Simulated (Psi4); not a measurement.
Single-point calculation, with input and output: BSiNH5

BSiNH5, multiplicity 2, computed with MP2/6-311+G**, UHF (Psi4 1.11).

The geometry comes from this level: GFN2-xTB.

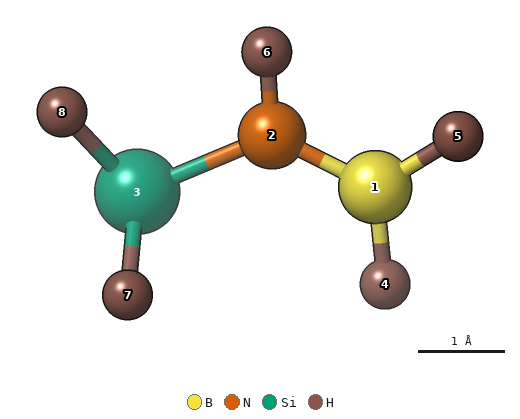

The structure (ball-and-stick view, seen at a tilt; atoms are numbered from 1 in the order of the input).

The input (run_ase.py):
```python
import numpy as np
from ase.calculators.psi4 import Psi4
from ase.io import read

a = read('bh5nsi.xyz')
calc = Psi4(atoms=a, method='mp2', basis='6-311+G**', memory='1600MB', num_threads=1, charge=0, multiplicity=2, label='calc', reference='uhf')
calc.psi4.set_options({'puream': True, 'e_convergence': 1e-09, 'd_convergence': 1e-08, 'scf_type': 'pk', 'num_frozen_docc': 7, 'mp2_type': 'conv', 'maxiter': 200})
a.calc = calc

print(f'energy: {a.get_potential_energy():.6f} eV')
```

File bh5nsi.xyz:
```
8
BH5NSi
B     -0.512940     1.034250    -0.713740
N     -0.251440     0.223910     0.347480
Si     0.129150    -1.539690     0.385180
H     -0.507680     0.589930    -1.815460
H     -0.761340     2.202590    -0.564570
H     -0.288020     0.625650     1.274290
H      1.264390    -1.603920    -0.586060
H      0.927900    -1.532720     1.672890
```

Machine: 1 thread of Intel Xeon @ 3.00GHz (Skylake/Cascade Lake), 12 GiB of memory available, shared host.

Command:
```bash
python run_ase.py
```

Output:
```
=> Loading Basis Set <=

    Name: 6-311+G**
    Role: ORBITAL
    Keyword: BASIS

         ---------------------------------------------------------
                                   SCF
                              UHF Reference
                        1 Threads,   1525 MiB Core
         ---------------------------------------------------------

  ==> Geometry <==

    Molecular point group: c1
    Full point group: C1

    Geometry (in Angstrom), charge = 0, multiplicity = 2:

       Center              X                  Y                   Z               Mass
    ------------   -----------------  -----------------  -----------------  -----------------
         B           -0.428246944965     1.521429442032    -0.847555459022    11.009305360000
         N           -0.166746944965     0.711089442032     0.213664540978    14.003074004430
         SI           0.213843055035    -1.052510557968     0.251364540978    27.976926534650
         H           -0.422986944965     1.077109442032    -1.949275459022     1.007825032230
         H           -0.676646944965     2.689769442032    -0.698385459022     1.007825032230
         H           -0.203326944965     1.112829442032     1.140474540978     1.007825032230
         H            1.349083055035    -1.116740557968    -0.719875459022     1.007825032230
         H            1.012593055035    -1.045540557968     1.539074540978     1.007825032230

  Running in c1 symmetry.

  Rotational constants: A =      1.35839  B =      0.18526  C =      0.16852 [cm^-1]
  Rotational constants: A =  40723.44034  B =   5553.86054  C =   5052.10221 [MHz]
  Nuclear repulsion =   91.406838426934542

  Charge       = 0
  Multiplicity = 2
  Electrons    = 31
  Nalpha       = 16
  Nbeta        = 15

  ==> Algorithm <==

  SCF Algorithm Type is PK.
  DIIS enabled.
  MOM disabled.
  Fractional occupation disabled.
  Guess Type is SAD.
  Energy threshold   = 1.00e-09
  Density threshold  = 1.00e-08
  Integral threshold = 1.00e-12

  ==> Primary Basis <==

  Basis Set: 6-311+G**
    Blend: 6-311+G**
    Number of shells: 54
    Number of basis functions: 104
    Number of Cartesian functions: 107
    Spherical Harmonics?: true
    Max angular momentum: 2

  ==> Integral Setup <==

  Using in-core PK algorithm.
   Calculation information:
      Number of atoms:                   8
      Number of AO shells:              54
      Number of primitives:             93
      Number of atomic orbitals:       107
      Number of basis functions:       104

      Integral cutoff                 1.00e-12
      Number of threads:                 1

  Performing in-core PK
  Using 29817060 doubles for integral storage.
  We computed 1020725 shell quartets total.
  Whereas there are 1103355 unique shell quartets.

  ==> DiskJK: Disk-Based J/K Matrices <==

    J tasked:                  Yes
    K tasked:                  Yes
    wK tasked:                  No
    Memory [MiB]:             1144
    Schwarz Cutoff:          1E-12

  Minimum eigenvalue in the overlap matrix is 1.5022961363E-03.
  Reciprocal condition number of the overlap matrix is 1.8514670019E-04.
    Using symmetric orthogonalization.

  ==> Pre-Iterations <==

  SCF Guess: Superposition of Atomic Densities via on-the-fly atomic UHF (no occupation information).

   -------------------------
    Irrep   Nso     Nmo
   -------------------------
     A        104     104
   -------------------------
    Total     104     104
   -------------------------

  ==> Iterations <==

                        Total Energy        Delta E     RMS |[F,P]|

   @UHF iter SAD:  -370.06611981860743   -3.70066e+02   0.00000e+00
   @UHF iter   1:  -370.87288176271193   -8.06762e-01   4.81538e-03 DIIS/ADIIS
   @UHF iter   2:  -370.95846011928649   -8.55784e-02   2.84823e-03 DIIS/ADIIS
   @UHF iter   3:  -370.99726010809923   -3.88000e-02   4.78916e-04 DIIS/ADIIS
   @UHF iter   4:  -370.99917627147641   -1.91616e-03   1.12320e-04 DIIS/ADIIS
   @UHF iter   5:  -370.99936043909645   -1.84168e-04   3.39649e-05 DIIS
   @UHF iter   6:  -370.99938721474837   -2.67757e-05   1.40079e-05 DIIS
   @UHF iter   7:  -370.99939243664983   -5.22190e-06   7.12375e-06 DIIS
   @UHF iter   8:  -370.99939407261343   -1.63596e-06   3.44185e-06 DIIS
   @UHF iter   9:  -370.99939450937029   -4.36757e-07   1.59009e-06 DIIS
   @UHF iter  10:  -370.99939461280741   -1.03437e-07   5.10147e-07 DIIS
   @UHF iter  11:  -370.99939462201638   -9.20897e-09   1.62054e-07 DIIS
   @UHF iter  12:  -370.99939462278536   -7.68978e-10   5.92352e-08 DIIS
   @UHF iter  13:  -370.99939462289069   -1.05331e-10   2.39910e-08 DIIS
   @UHF iter  14:  -370.99939462290797   -1.72804e-11   1.10669e-08 DIIS
   @UHF iter  15:  -370.99939462291093   -2.95586e-12   5.33723e-09 DIIS
  Energy and wave function converged.

  ==> Post-Iterations <==

   @Spin Contamination Metric:   3.631238019E-03
   @S^2 Expected:                7.500000000E-01
   @S^2 Observed:                7.536312380E-01
   @S   Expected:                5.000000000E-01
   @S   Observed:                5.000000000E-01

    Orbital Energies [Eh]
    ---------------------

    Alpha Occupied:

       1A    -68.815534     2A    -15.550207     3A     -7.581763
       4A     -6.159495     5A     -4.271274     6A     -4.262751
       7A     -4.262586     8A     -1.157646     9A     -0.745316
      10A     -0.709234    11A     -0.593957    12A     -0.539975
      13A     -0.483780    14A     -0.468850    15A     -0.442709
      16A     -0.359339

    Alpha Virtual:

      17A      0.054795    18A      0.058101    19A      0.068075
      20A      0.075229    21A      0.084294    22A      0.091923
      23A      0.098028    24A      0.130803    25A      0.134983
      26A      0.172734    27A      0.183460    28A      0.194456
      29A      0.244374    30A      0.245871    31A      0.259972
      32A      0.261528    33A      0.304356    34A      0.323173
      35A      0.359194    36A      0.373341    37A      0.373640
      38A      0.387702    39A      0.458981    40A      0.482652
      41A      0.556476    42A      0.573492    43A      0.576703
      44A      0.639427    45A      0.658483    46A      0.704397
      47A      0.726270    48A      0.769361    49A      0.787592
      50A      0.809632    51A      0.883054    52A      0.963403
      53A      0.988069    54A      1.055512    55A      1.075212
      56A      1.086221    57A      1.119780    58A      1.173816
      59A      1.225591    60A      1.309174    61A      1.338719
      62A      1.411774    63A      1.431841    64A      1.499757
      65A      1.501152    66A      1.619429    67A      1.657234
      68A      1.670816    69A      1.712879    70A      1.830749
      71A      1.862143    72A      1.910892    73A      1.928709
      74A      2.007282    75A      2.114929    76A      2.217384
      77A      2.237177    78A      2.261856    79A      2.327754
      80A      2.360291    81A      2.414787    82A      2.462222
      83A      2.628446    84A      2.770351    85A      2.802502
      86A      2.857872    87A      2.895119    88A      2.942586
      89A      3.013007    90A      3.034590    91A      3.091476
      92A      3.164241    93A      3.225171    94A      3.537357
      95A      4.321357    96A      4.690578    97A      5.155386
      98A      6.180421    99A     12.212696   100A     12.264557
     101A     12.278257   102A     15.603767   103A     36.976627
     104A    143.961950

    Beta Occupied:

       1A    -68.808921     2A    -15.547316     3A     -7.581671
       4A     -6.149794     5A     -4.258903     6A     -4.258758
       7A     -4.249552     8A     -1.148357     9A     -0.724820
      10A     -0.692938    11A     -0.583649    12A     -0.529078
      13A     -0.459123    14A     -0.442655    15A     -0.437007

    Beta Virtual:

      16A      0.007577    17A      0.059113    18A      0.063724
      19A      0.071580    20A      0.076438    21A      0.089831
      22A      0.095842    23A      0.110501    24A      0.139022
      25A      0.157910    26A      0.184421    27A      0.193733
      28A      0.204260    29A      0.248394    30A      0.251475
      31A      0.263339    32A      0.268926    33A      0.306718
      34A      0.325583    35A      0.360933    36A      0.376145
      37A      0.388651    38A      0.408828    39A      0.479640
      40A      0.500241    41A      0.565625    42A      0.580611
      43A      0.585476    44A      0.647494    45A      0.665579
      46A      0.717477    47A      0.732036    48A      0.791411
      49A      0.796017    50A      0.867361    51A      0.886726
      52A      0.967176    53A      0.990534    54A      1.067971
      55A      1.087275    56A      1.096057    57A      1.129802
      58A      1.178854    59A      1.229172    60A      1.313156
      61A      1.342371    62A      1.440604    63A      1.451720
      64A      1.501167    65A      1.514968    66A      1.624434
      67A      1.665157    68A      1.678316    69A      1.722540
      70A      1.840837    71A      1.871864    72A      1.911825
      73A      1.931527    74A      2.007834    75A      2.116396
      76A      2.219217    77A      2.243219    78A      2.265196
      79A      2.328280    80A      2.369506    81A      2.416387
      82A      2.462882    83A      2.635317    84A      2.774990
      85A      2.805731    86A      2.862780    87A      2.897918
      88A      2.944695    89A      3.014660    90A      3.043350
      91A      3.093552    92A      3.165300    93A      3.226756
      94A      3.539179    95A      4.328752    96A      4.694203
      97A      5.157059    98A      6.193256    99A     12.229911
     100A     12.267243   101A     12.281116   102A     15.603858
     103A     36.978536   104A    143.967422

    Final Occupation by Irrep:
              A
    DOCC [    15 ]
    SOCC [     1 ]
    NA   [    16 ]
    NB   [    15 ]

  @UHF Final Energy:  -370.99939462291093

   => Energetics <=

    Nuclear Repulsion Energy =             91.4068384269345415
    One-Electron Energy =                -692.5355065984813336
    Two-Electron Energy =                 230.1292735486358652
    Total Energy =                       -370.9993946229109270

  UHF NO Occupations:
  HONO-2 :   14  A 1.9997194
  HONO-1 :   15  A 1.9986524
  HONO-0 :   16  A 1.0000000
  LUNO+0 :   17  A 0.0013476
  LUNO+1 :   18  A 0.0002806
  LUNO+2 :   19  A 0.0001164
  LUNO+3 :   20  A 0.0000433

Computation Completed

Properties will be evaluated at   0.000000,   0.000000,   0.000000 [a0]

Properties computed using the SCF density matrix

 Multipole Moments:

 ------------------------------------------------------------------------------------
     Multipole            Electronic (a.u.)      Nuclear  (a.u.)        Total (a.u.)
 ------------------------------------------------------------------------------------

 L = 1.  Multiply by 2.5417464519 to convert [e a0] to [Debye]
 Dipole X            :         -1.6097461            1.4060596           -0.2036865
 Dipole Y            :         -1.5914054            1.0715743           -0.5198311
 Dipole Z            :          0.3028661            0.1681682            0.4710342
 Magnitude           :                                                    0.7304696

 ------------------------------------------------------------------------------------

	total time  =          4 seconds =       0.07 minutes
 MINTS: Wrapper to libmints.

   Calculation information:
      Number of threads:                 1
      Number of atoms:                   8
      Number of AO shells:              54
      Number of SO shells:              54
      Number of primitives:             93
      Number of atomic orbitals:       107
      Number of basis functions:       104

      Number of irreps:                  1
      Integral cutoff                 1.00e-12
      Number of functions per irrep: [ 104 ]

 OEINTS: Overlap, kinetic, potential, dipole, and quadrupole integrals
         stored in file 35.

      Computing two-electron integrals...done
      Computed 13798169 non-zero two-electron integrals.
        Stored in file 33.

  Module OCC Options:
  ----------------------------------------------------------------------------
  ACTIVE                        => (empty)
  BASIS_RELATIVISTIC            => (empty)
  BENCH                         => (empty)
  CACHELEVEL                    => (empty)
  CCL_ENERGY                    => (empty)
  CC_MAXITER                    => (empty)
  CC_TYPE                       => (empty)
  CEPA_OS_SCALE                 => (empty)
  CEPA_SOS_SCALE                => (empty)
  CEPA_SS_SCALE                 => (empty)
  CEPA_TYPE                     => (empty)
  CI_TYPE                       => (empty)
  CUBEPROP_BASIS_FUNCTIONS      => (empty)
  CUBEPROP_FILEPATH             => (empty)
  CUBEPROP_ISOCONTOUR_THRESHOLD => (empty)
  CUBEPROP_ORBITALS             => (empty)
  CUBEPROP_TASKS                => (empty)
  CUBIC_BASIS_TOLERANCE         => (empty)
  CUBIC_BLOCK_MAX_POINTS        => (empty)
  CUBIC_GRID_OVERAGE            => (empty)
  CUBIC_GRID_SPACING            => (empty)
  CUTOFF                        => (empty)
  DDX                           => (empty)
  DEBUG                         => (empty)
  DERTYPE                       => (empty)
  DF_BASIS_CC                   => (empty)
  DIE_IF_NOT_CONVERGED          => (empty)
  DIIS_MAX_VECS                 => (empty)
  DIIS_MIN_VECS                 => (empty)
  DKH_ORDER                     => (empty)
  DOCC                          => (empty)
  DO_DIIS                       => (empty)
  DO_LEVEL_SHIFT                => (empty)
  DO_SCS                        => (empty)
  DO_SOS                        => (empty)
  E3_SCALE                      => (empty)
  EA_POLES                      => (empty)
  EKT_EA                        => (empty)
  EKT_IP                        => (empty)
  EP_EA_POLES                   => (empty)
  EP_IP_POLES                   => (empty)
  EP_MAXITER                    => (empty)
  EXTERNAL_POTENTIAL_SYMMETRY   => (empty)
  E_CONVERGENCE                 => 1e-09           !
  FREEZE_CORE                   => (empty)
  FREEZE_CORE_POLICY            => (empty)
  FROZEN_DOCC                   => (empty)
  FROZEN_UOCC                   => (empty)
  INTEGRAL_PACKAGE              => (empty)
  IP_POLES                      => (empty)
  LEVEL_SHIFT                   => (empty)
  LITERAL_CFOUR                 => (empty)
  LS_THC_BASIS_TOLERANCE        => (empty)
  LS_THC_DF                     => (empty)
  LS_THC_PRUNING_SCHEME         => (empty)
  LS_THC_RADIAL_POINTS          => (empty)
  LS_THC_SPHERICAL_POINTS       => (empty)
  LS_THC_S_EPSILON              => (empty)
  LS_THC_WEIGHTS_TOLERANCE      => (empty)
  MAT_NUM_COLUMN_PRINT          => (empty)
  MAX_MOGRAD_CONVERGENCE        => (empty)
  MAX_RADIAL_MOMENT             => (empty)
  MBIS_D_CONVERGENCE            => (empty)
  MBIS_MAXITER                  => (empty)
  MBIS_PRUNING_SCHEME           => (empty)
  MBIS_RADIAL_POINTS            => (empty)
  MBIS_SPHERICAL_POINTS         => (empty)
  MOGRAD_DAMPING                => (empty)
  MOLDEN_WITH_VIRTUAL           => (empty)
  MO_MAXITER                    => (empty)
  MO_READ                       => (empty)
  MO_STEP_MAX                   => (empty)
  MO_WRITE                      => (empty)
  MP2_OS_SCALE                  => (empty)
  MP2_SOS_SCALE                 => (empty)
  MP2_SOS_SCALE2                => (empty)
  MP2_SS_SCALE                  => (empty)
  MP2_TYPE                      => CONV            !
  MP_TYPE                       => (empty)
  NAT_ORBS                      => (empty)
  NUM_FROZEN_DOCC               => 7               !
  NUM_FROZEN_UOCC               => (empty)
  NUM_GPUS                      => (empty)
  OCC_ORBS_PRINT                => (empty)
  OEPROP                        => (empty)
  OPT_METHOD                    => (empty)
  ORBITAL_OPTIMIZER_PACKAGE     => (empty)
  ORB_OPT                       => FALSE           !
  ORB_RESP_SOLVER               => (empty)
  ORTH_TYPE                     => (empty)
  OS_SCALE                      => (empty)
  PARENT_SYMMETRY               => (empty)
  PCG_BETA_TYPE                 => (empty)
  PCG_CONVERGENCE               => (empty)
  PCG_MAXITER                   => (empty)
  PCM                           => (empty)
  PE                            => (empty)
  PRINT                         => (empty)
  PRINT_NOONS                   => (empty)
  PROPERTIES                    => (empty)
  PROPERTIES_ORIGIN             => (empty)
  PUREAM                        => TRUE            !
  QC_MODULE                     => (empty)
  RAS1                          => (empty)
  RAS2                          => (empty)
  RAS3                          => (empty)
  RAS4                          => (empty)
  RELATIVISTIC                  => (empty)
  RELAXED                       => (empty)
  REMP_A                        => (empty)
  RESTRICTED_DOCC               => (empty)
  RESTRICTED_UOCC               => (empty)
  RMS_MOGRAD_CONVERGENCE        => (empty)
  R_CONVERGENCE                 => (empty)
  SCF_TYPE                      => PK              !
  SCREENING                     => (empty)
  SCS_TYPE                      => (empty)
  SOCC                          => (empty)
  SOS_TYPE                      => (empty)
  SPIN_SCALE_TYPE               => NONE            !
  SS_SCALE                      => (empty)
  SYMMETRIZE                    => (empty)
  TPDM_ABCD_TYPE                => (empty)
  WFN                           => (empty)
  WFN_TYPE                      => OMP2            !
  WRITER_FILE_LABEL             => (empty)
  ZORA_BASIS_TOLERANCE          => (empty)
  ZORA_NR_DEBUG                 => (empty)
  ZORA_PRUNING_SCHEME           => (empty)
  ZORA_RADIAL_POINTS            => (empty)
  ZORA_SPHERICAL_POINTS         => (empty)

 ==============================================================================
 ==============================================================================
 ==============================================================================

                             MP2

 ==============================================================================
 ==============================================================================
 ==============================================================================

	MO spaces per irreps...

	IRREP   FC   AOCC  BOCC  AVIR    BVIR  FV
	==========================================
	   A     7     9     8    88     89     0
	==========================================

	Computing MP2 energy using SCF MOs (Canonical MP2)...
	==============================================================================
	Nuclear Repulsion Energy (a.u.)    :    91.40683842693454
	SCF Energy (a.u.)                  :  -370.99939462291093
	REF Energy (a.u.)                  :  -370.99939462291093
	Alpha-Alpha Contribution (a.u.)    :    -0.04049295156626
	Alpha-Beta Contribution (a.u.)     :    -0.28374199740742
	Beta-Beta Contribution (a.u.)      :    -0.03619672458945
	Scaled_SS Correlation Energy (a.u.):    -0.02556322538524
	Scaled_OS Correlation Energy (a.u.):    -0.34049039688891
	SCS-MP2 Total Energy (a.u.)        :  -371.36544824518506
	SOS-MP2 Total Energy (a.u.)        :  -371.33988501979985
	SCSN-MP2 Total Energy (a.u.)       :  -371.13436845294501
	SCS-MP2-VDW Total Energy (a.u.)    :  -371.40092921767030
	SOS-PI-MP2 Total Energy (a.u.)     :  -371.39663341928133
	MP2 Correlation Energy (a.u.)      :    -0.36043167356314
	MP2 Total Energy (a.u.)            :  -371.35982629647407
	==============================================================================

	total time  =          4 seconds =       0.07 minutes
```

Standard output:
```
energy: -10105.215587 eV
```

Summary:

- outcome: converged
- total energy: −371.359826 hartree
- SCF energy: −370.999395 hartree
- MP2 energy: −371.359826 hartree
- correlation energy: −0.360432 hartree
- basis functions: 104
- ⟨S²⟩: 0.754
- wall time: 12 s
- peak memory: 0.67 GiB
